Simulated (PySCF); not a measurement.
# C2H10Al2O2: NMR shielding calculation

System: C2H10Al2O2, SMILES C[O+]1[AlH2-][O+](C)[AlH2-]1.
Method: GIAO PBE0/pcSseg-1 NMR shielding, non-relativistic, gas phase (PySCF 2.14.0).

The geometry comes from this level: GFN2-xTB. Figures and captions count atoms from 1; the log counts them from 0 in places.

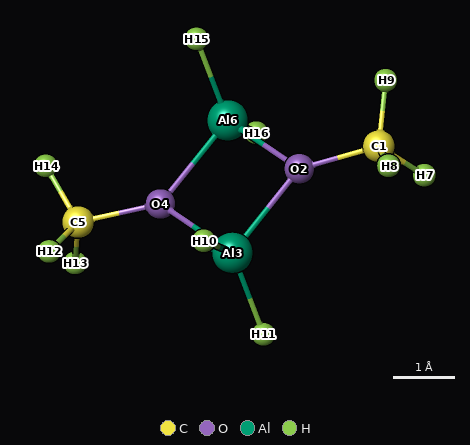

The structure as given in the input (ball-and-stick view, seen at a tilt; atoms are numbered from 1 in the order of the input). Sticks mark near contacts.

## Summary

```csv
quantity,value
outcome,converged
total energy,−717.122428 hartree
HOMO,−7.54 eV
LUMO,−0.20 eV
dipole moment,0.17 D
"isotropic shielding, C",134.4 to 134.5 ppm
"isotropic shielding, O",338.5 to 338.7 ppm
"isotropic shielding, Al",421.0 to 421.2 ppm
"isotropic shielding, H",27.6 to 27.8 ppm
hardware,"1 CPU thread, shared host"
wall time,31 s
peak memory,0.77 GiB
```

Settings chosen away from the usual ones: PBE0/pcSseg-1.

## Input file
```
{"job": {"kind": "nmr", "xc": "PBE0", "basis": "pcSseg-1", "pop": true}, "charge": 0, "multiplicity": 1}
C      2.528922     0.738259     0.034598
O      1.162493     0.363702    -0.025178
Al     0.341370    -1.143173    -0.682814
O     -1.174630    -0.325454    -0.041123
C     -2.522697    -0.762552     0.013324
Al    -0.354472     1.185850     0.605146
H      2.803414     1.307098    -0.854905
H      3.150193    -0.157330     0.090279
H      2.701538     1.354485     0.918924
H      0.687444    -2.373492     0.183604
H      0.359138    -1.135190    -2.224987
H     -2.550760    -1.852670     0.065070
H     -3.061199    -0.433978    -0.876836
H     -3.007280    -0.344926     0.898000
H     -0.370342     1.174846     2.149058
H     -0.700730     2.413467    -0.263572
```

The first line tells a small driver script what to run in PySCF; the rest is the geometry in Å.

Launched with:
```bash
OMP_NUM_THREADS=1 python <driver script> task.json out
```

## Output
```
coarse grid: 13792 points
cycle   1  E = -716.9548655393  dE =  4.170e-01  |g| = 8.110e-01  |ddm| = 3.387e+00
cycle   2  E = -716.8033657891  dE =  1.515e-01  |g| = 1.225e+00  |ddm| = 1.468e+00
cycle   3  E = -717.0694800862  dE = -2.661e-01  |g| = 6.948e-02  |ddm| = 1.042e+00
cycle   4  E = -717.0704236694  dE = -9.436e-04  |g| = 1.555e-02  |ddm| = 6.525e-02
cycle   5  E = -717.0704635393  dE = -3.987e-05  |g| = 6.009e-03  |ddm| = 1.357e-02
cycle   6  E = -717.0704720321  dE = -8.493e-06  |g| = 6.418e-04  |ddm| = 4.658e-03
final grid: 122336 points
cycle   7  E = -717.1224060295  dE = -1.839e-05  |g| = 1.095e-02  |ddm| = 1.761e-02
cycle   8  E = -717.1223880710  dE =  1.796e-05  |g| = 1.501e-02  |ddm| = 1.324e-02
cycle   9  E = -717.1224275722  dE = -3.950e-05  |g| = 1.357e-03  |ddm| = 8.809e-03
cycle  10  E = -717.1224279766  dE = -4.044e-07  |g| = 1.593e-04  |ddm| = 1.356e-03
cycle  11  E = -717.1224279820  dE = -5.457e-09  |g| = 3.234e-05  |ddm| = 1.814e-04
cycle  12  E = -717.1224279822  dE = -2.026e-10  |g| = 4.729e-06  |ddm| = 3.541e-05
```

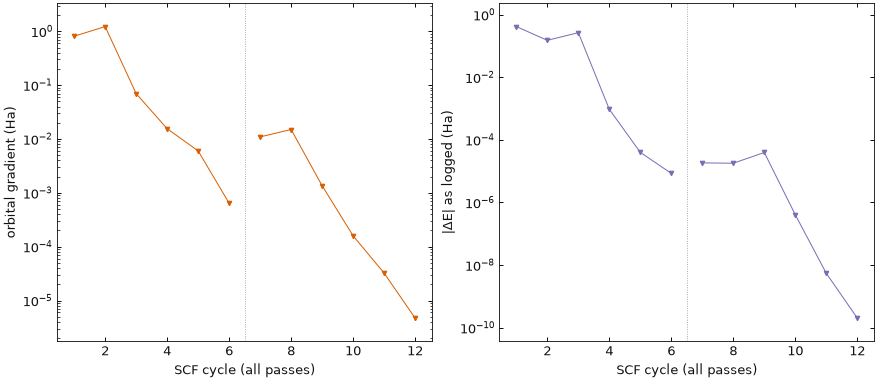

Convergence of the self-consistent field: orbital gradient and size of the energy change against the SCF cycle. The dotted line marks the change from a coarse to the final integration grid. The first 6 cycles use a coarse grid, the final grid takes over at cycle 7, and the field converges after 12 cycles in all.

```
converged SCF energy = -717.1224279822

GIAO shielding tensors (ppm)
atom      isotropic    diamagn.    paramagn.     s11        s22        s33       span
  0 C      134.488     238.698    -104.210    102.804    113.898    186.761     83.957
  1 O      338.725     404.582     -65.856    313.574    330.760    371.842     58.267
  2 Al     420.956     797.074    -376.117    359.926    398.975    503.968    144.043
  3 O      338.475     404.591     -66.116    313.757    329.913    371.754     57.997
  4 C      134.424     238.726    -104.302    102.738    113.839    186.694     83.955
  5 Al     421.164     797.074    -375.911    360.491    398.887    504.113    143.623
  6 H       27.793      27.599       0.195     23.400     25.438     34.541     11.141
  7 H       27.804      27.843      -0.039     23.480     25.600     34.332     10.852
  8 H       27.801      27.831      -0.031     23.489     25.594     34.318     10.829
  9 H       27.564      31.453      -3.890     24.775     25.078     32.839      8.064
 10 H       27.592      31.257      -3.666     24.603     25.141     33.032      8.429
 11 H       27.792      27.850      -0.058     23.476     25.598     34.303     10.826
 12 H       27.794      27.583       0.210     23.389     25.445     34.547     11.157
 13 H       27.790      27.839      -0.049     23.482     25.590     34.299     10.817
 14 H       27.568      31.456      -3.888     24.776     25.081     32.847      8.072
 15 H       27.584      31.236      -3.651     24.593     25.135     33.025      8.431
```

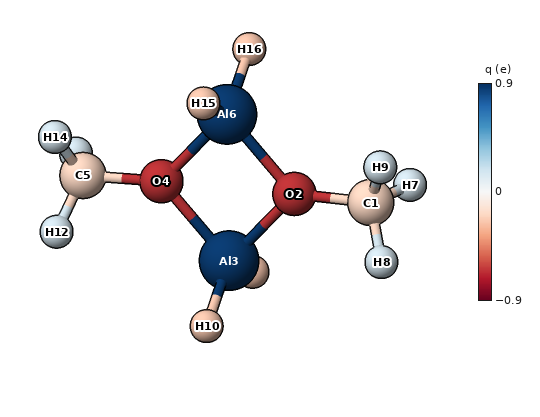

IAO charges, as the colour of each atom (ball-and-stick view, seen at a tilt; atoms are numbered from 1 in the order of the input). By element: C −0.19, O −0.64, Al +0.86 and H −0.24 to +0.15 e.

Hardware: one thread of Arm Neoverse N1. The machine was shared with other jobs.
